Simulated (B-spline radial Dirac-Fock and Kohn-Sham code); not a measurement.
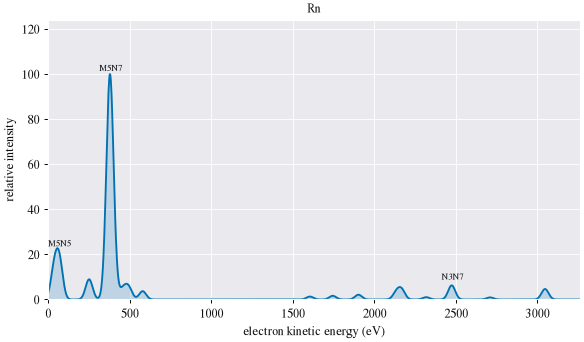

Auger and Coster–Kronig groups that fill an M3 (3p3/2) hole, broadened by 50 eV full width. Kinetic energies count from the vacuum level; very weak lines are left out. Species: neutral Rn in the configuration [Rn]. Computed with a B-spline radial atomic code: independent-particle Coulomb rates on relativistic LDA orbitals, configuration-average energies from Dirac–Fock. Widths ruled by Coster–Kronig decay come out up to twice the measured ones in this model.

**Which group is strongest?**

M3-M5N7 at 383.4 eV, 27 % of the non-radiative width.

**How wide is the M3 level from this decay?**

The non-radiative width is 11.3 eV.
